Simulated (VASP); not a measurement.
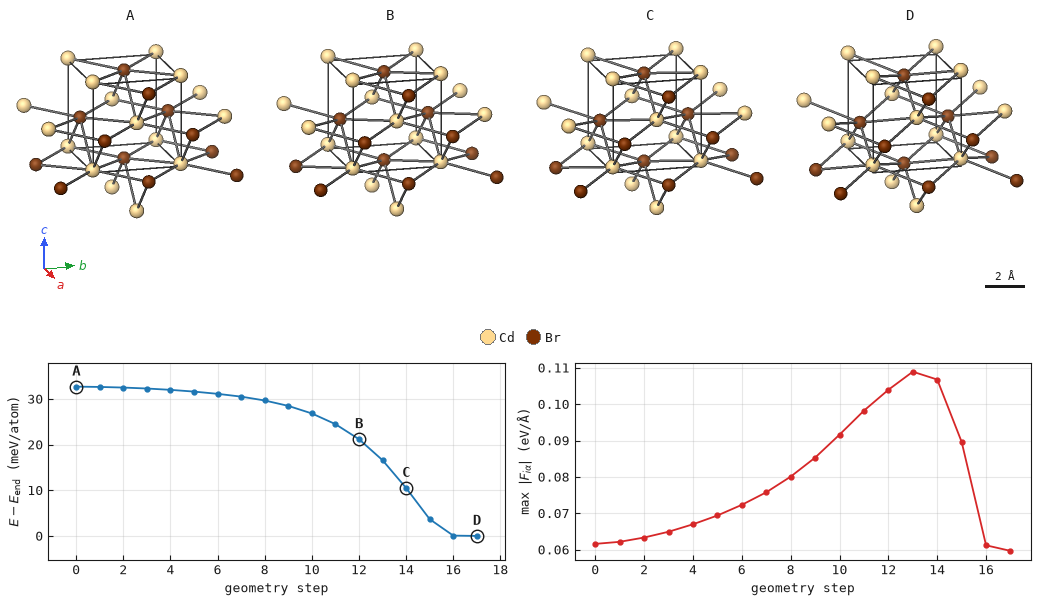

Frames of a relaxation of a crystal of CdBr (a generated structure, set up in P1), marked on the history of the run. Style: ball-and-stick. Shown: the conventional cell (2 times the calculation's cell), slightly off an axis. Lengths and directions refer to the drawn axes.

The run lets the atoms move in a fixed cell, from a rattled start.

These are results of Kohn-Sham DFT of a periodic cell, r2SCAN, VASP PAW PBE potentials, recommended in VASP 6.6.1, not measurements.

The input:
```python
from ase.calculators.vasp import Vasp
from ase.io import read
from ase.optimize import FIRE

atoms = read('POSCAR')
calc = Vasp(
    directory='calc',
    xc='r2scan',
    pp='PBE',
    setups='recommended',
    prec='Accurate',
    encut=520,
    ediff=1e-06,
    ismear=0,
    sigma=0.05,
    lreal=False,
    lasph=True,
    nelm=100,
    algo='Normal',
    isif=2,
    lwave=True,
    lcharg=False,
    lmixtau=True,
    kpts=[8, 8, 6],
    gamma=True,
)
atoms.calc = calc
opt = FIRE(atoms, trajectory='relax.traj')
converged = opt.run(fmax=0.01, steps=40)
print('converged:', converged)

print('energy (eV):', atoms.get_potential_energy())
print('free energy (eV):', atoms.get_potential_energy(force_consistent=True))
print('forces (eV/A):')
print(atoms.get_forces())
print('stress (eV/A^3, Voigt):', atoms.get_stress())
print('Fermi level (eV):', calc.get_fermi_level())
print('cell (A, degrees):', atoms.cell.cellpar())
print('volume (A^3):', atoms.get_volume())
print('scaled positions:')
print(atoms.get_scaled_positions())
```

Command:
```bash
python run.py
```

Question: Describe the path.

Answer: The run was cut off at its time limit before the relaxation converged, so the last structure is only a point on the way. The largest moves, 0.27 Å, are those of Cd and Br atoms. Largest moves by element: Br 0.27 Å, Cd 0.27 Å. The cell stays as it was. Near-neighbour distances that change, for instance: Br–Cd 3.262 → 2.771 Å, Br–Cd 3.430 → 3.696 Å, Br–Cd 3.400 → 3.576 Å, Br–Cd 3.367 → 3.225 Å. The space group stays P1 (No. 1). Over 17 geometry steps the energy falls by 32.7 meV per atom. Largest force component: 0.062 eV/Å at the start, 0.06 eV/Å at the end. From step 0 to 12: Cd and Br atoms move most (0.10 Å), energy −11.5 meV per atom. From step 12 to 14: Cd and Br atoms move most (0.07 Å), energy −10.7 meV per atom. From step 14 to 17: Cd and Br atoms move most (0.11 Å), energy −10.5 meV per atom.

```tsv
step	E − E(0), meV/atom	largest force component, eV/Å
0	0.00	0.0616
1	-0.07	0.0622
2	-0.20	0.0633
3	-0.41	0.0649
4	-0.70	0.0670
5	-1.09	0.0694
6	-1.58	0.0723
7	-2.19	0.0758
8	-3.03	0.0801
9	-4.21	0.0853
10	-5.87	0.0916
11	-8.21	0.0982
12	-11.51	0.1039
13	-16.11	0.1089
14	-22.20	0.1068
15	-29.02	0.0896
16	-32.61	0.0612
17	-32.69	0.0597
```

Time and hardware: the r2SCAN relaxation behind this (2 atoms in its input) was stopped at its time limit after 50 min of wall time on one MPI rank of Intel Xeon Platinum 8559C (Emerald Rapids). The host was shared, so the time is rough.
